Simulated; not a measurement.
# Stretching the linear K chain, part 3 of 3

Aim: how do moment and conductance of the linear K chain follow its length?

DFT PBEsol, plane waves, PAW; relaxation of a chain's period (the session's first sound run).

So far, conductance of the lead as this run defines it (G₀): 1.000 in steps 3, 7, 8, 9 and 10.

## (11) At a set period, period over the relaxed period 1.3, k-mesh 1×1×15

Level of this step: DFT PBEsol, plane waves, PAW; channels and complex bands of a perfect chain.

The period is set to 1.3 times the relaxed one: longer bonds narrow the bands.

The cell differs from the one that the last finished run ended in (c 5.102 → 5.528 Å).

Input file input.yaml:

```yaml
crystal:
  lattice:
    - [7.5, 0.0, 0.0]
    - [0.0, 7.5, 0.0]
    - [0.0, 0.0, 5.5276548055]
  atoms:
    - { symbol: K, position: [0.5, 0.5, 0.0], spin: 0.5 }
magnetization:
  spin_polarized: true
kpoints:
  mp_grid: { grid: [1, 1, 15] }
scf:
  occupations: { method: fermi_dirac, width: 0.05 }
hamiltonian:
  xc: pbesol
output:
  transmission:
    e_range: [-2, 2]
    de: 0.035
    kmesh: [1, 1]
    reduced_basis: true
    leads: [[0, 0]]
  stress: true
```

Started as:

```sh
$ dft run input.yaml --threads 4 --pin off --max-ram 8192MiB --backend cpu --events-out ev --progress --plain --runs-dir out
```

Numbers of over 12 decimals in the logs are rounded to 6 here.

The program printed:

```text
[...]
Crystal: 1 atoms, lattice volume = 310.931 Å³
Basis set: ecut = 420 eV, 6107 PW (Γ)
Bands: 9, of which v1, the nominal top of the filled ones, is band 5 counted from 1 (4 counted from 0)
Symmetry: 16 space group operations
[...]
k-points: 8 of 15
[...]
Starting moments: Σ|m| = 0.5 μB on 1 of 1 site
[...]
--- Transmission ---
  basis      : 497 plane waves across, 7 finite elements along
  points     : 1, standing for a mesh of 1 x 1
[...]
crystal 0  : K1, at the sites [0, 0], period 5.5277 Å: whole cells are its period
[...]
filled         : 7.0 meV over the level at which it is neutral
    channels       : 1.000000e0 up, 1.000000e0 down
[...]
[key lines of the parts left out:]
SCF converged after 13 iterations
Magnetization: 0.0000 μB (4.5000 up, 4.5000 down)
Free energy (F): -1515.651341 eV
Fermi energy:    -1.728197 eV
P = ⅓ Tr σ = -0.3987 GPa (-3.987 kbar)
```

It took 12 s on 4 threads of Intel Xeon 6975P-C (Granite Rapids), shared host; peak memory 0.5 GiB.

At the computed energy nearest the Fermi level there are 1 spin-up and 1 spin-down channels, and the thermal average gives 1.000 G₀. The change of length costs 0.125 eV a cell and leaves no moment.

## (12) Side by side

Times are for 4 threads of Intel Xeon 6975P-C (Granite Rapids), shared host. The runs compared:

```tsv
no.	period over the relaxed period	conductance of the lead as this run defines it (G₀)	energy at zero smearing less the lowest (eV)	time	memory (GiB)
1	0.88	1.0000	0.04905	15 s	0.5
2	0.92	1.0000	0.02027	15 s	0.5
3	0.96	1.0000	0.005401	16 s	0.5
4	1	1.0000	0	14 s	0.5
5	1.04	1.0000	0.003559	13 s	0.49
6	1.08	1.0000	0.01266	13 s	0.52
7	1.13	1.0000	0.03229	11 s	0.49
8	1.2	1.0000	0.06770	13 s	0.5
9	1.3	1.0000	0.1252	12 s	0.5
```

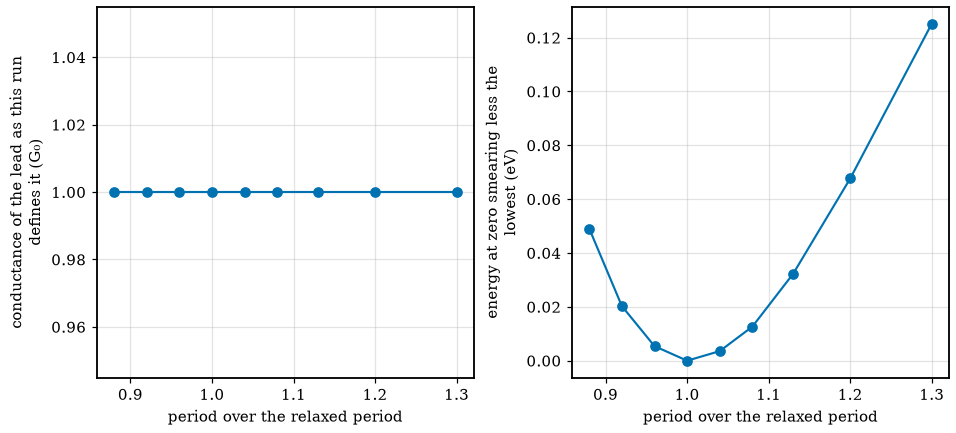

The series as plots.

## (13) A varied input: output.transmission.reduced_basis = false

This step: DFT PBEsol, plane waves, PAW; channels and complex bands of a perfect chain; changed: output.transmission.reduced_basis = false.

The atoms of the run at the relaxed period are kept and the input is varied, to see whether the result depends on it.

input.yaml, the sections that differ from step 11:

```yaml
crystal:
  lattice:
    - [7.5, 0.0, 0.0]
    - [0.0, 7.5, 0.0]
    - [0.0, 0.0, 4.2520421581]
  atoms:
    - { symbol: K, position: [0.5, 0.5, 0.0], spin: 0.5 }
kpoints:
  mp_grid: { grid: [1, 1, 19] }
output:
  transmission:
    e_range: [-2, 2]
    de: 0.035
    kmesh: [1, 1]
    reduced_basis: false
    leads: [[0, 0]]
  stress: true
# magnetization, scf, hamiltonian: as in step 11
```

The program printed:

```text
[...]
Crystal: 1 atoms, lattice volume = 239.177 Å³
Basis set: ecut = 420 eV, 4647 PW (Γ)
Bands: 9, of which v1, the nominal top of the filled ones, is band 5 counted from 1 (4 counted from 0)
Symmetry: 16 space group operations
[...]
k-points: 10 of 19
[...]
Starting moments: Σ|m| = 0.5 μB on 1 of 1 site
[...]
SCF iter  12: F=-1515.773715 eV  HF=-1515.773715 eV  |F-HF|=6.75e-11  |Δ(HF+E_count)|=  6.56e-10  Δρ=4.32e-8 (↑4.07e-8 ↓4.32e-8)  dr2=1.65e-13  dr2_m=3.82e-12  M=-0.000 μB ∫|m|=0.000 μB  ethr=3.26e-12  ⟨swp⟩=3.2  Hψ=523  notcnv=0
SCF 1 converged in 12 iterations: F = -1515.773715 eV  dr2 = 1.65e-13
[...]
transmission: 6 of 12 steps passed
transmission: 12 of 12 steps passed
SCF converged after 12 iterations
Magnetization: -0.0000 μB (4.5000 up, 4.5000 down)
Absolute magnetization: 0.0000 μB (∫|ρ↑−ρ↓|, with the PAW one-centre terms)
[...]
Per-site moments (μB) at R_I (Å): [(4.219264814975683e-7, 1.753967)]
Free energy (F): -1515.773715 eV
[...]
Internal energy: -1515.766104 eV  (E = F + TS)
E sigma→0 (E₀):  -1515.769910 eV
Entropy (-TS):   -0.007611 eV (-7.611 meV/atom)
Fermi energy:    -1.467200 eV
[...]
--- Stress (GPa, compression-positive) ---
       -0.509301       0.000000       0.000000
        0.000000      -0.509301       0.000000
        0.000000       0.000000       0.009094
  P = ⅓ Tr σ = -0.3365 GPa (-3.365 kbar)
--- Band table (eV; the first three rows and the last of 20) ---
[...]
--- Transmission ---
  basis      : 497 plane waves across, 6 finite elements along
  points     : 1, standing for a mesh of 1 x 1
[...]
crystal 0  : K1, at the sites [0, 0], period 4.2520 Å: whole cells are its period
[...]
filled         : 12.7 meV over the level at which it is neutral
    channels       : 1.000000e0 up, 1.000000e0 down
[...]
```

Run time: 2 min. Hardware: 4 threads; peak memory 2.8 GiB.

This step gave:

```
energy at zero smearing : -1515.7699 eV
```

Table of open channels of the lead by energy, zero at the Fermi level:

```tsv
energy (eV)	spin up	spin down
-0.985	0	0
-0.495	1	1
-0.005	1	1
0.485	1	1
1.010	1	1
1.500	0	0
```

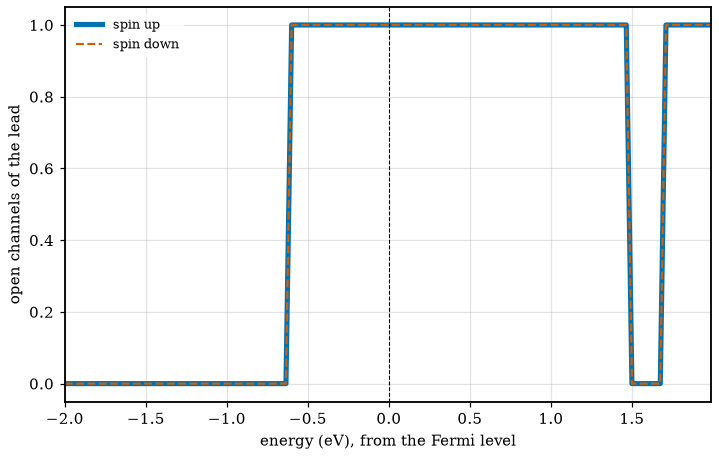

Open channels of the lead, plotted against energy.

It took 2 min against 14 s for the run it varies, and the conductance is 1.000 G₀ against 1.000 G₀.

The channels at the energy nearest the Fermi level, spin up, channels at the energy nearest the Fermi level, spin down and conductance of the lead as this run defines it stay within 0.2 % plus 0.001 of the run it varies.

## (14) Outcome

| Quantity | Value |
| --- | --- |
| relaxed cell length | 4.252 Å |
| conductance at period × 0.88 | 1.000 G₀ |
| conductance at period × 1.0 | 1.000 G₀ |
| conductance at period × 1.13 | 1.000 G₀ |
| conductance at period × 1.3 | 1.000 G₀ |
| absolute moment at period × 0.88 | 0 μB |
| absolute moment at period × 1.0 | 0 μB |
| absolute moment at period × 1.3 | 0 μB |

**Reading.** No moment survives at any length. Transport is coherent and elastic here: the atoms are frozen, so scattering by vibrations plays no part. The box is narrow for bonds this long, so the chain feels its sideways images. The lead's cell of one atom keeps the chain straight and evenly spaced; a zigzag or dimerised form may lie lower.

[Logs are printed without paths, hosts, clocks, repeated set-up lines and the standing remarks that a program may print on its own settings, such as how far it seeks lower states.]

[Hosts, paths, dates, database ids (printed as entryN), source tags and the programs' standing remarks are cut or masked in the printed files.]
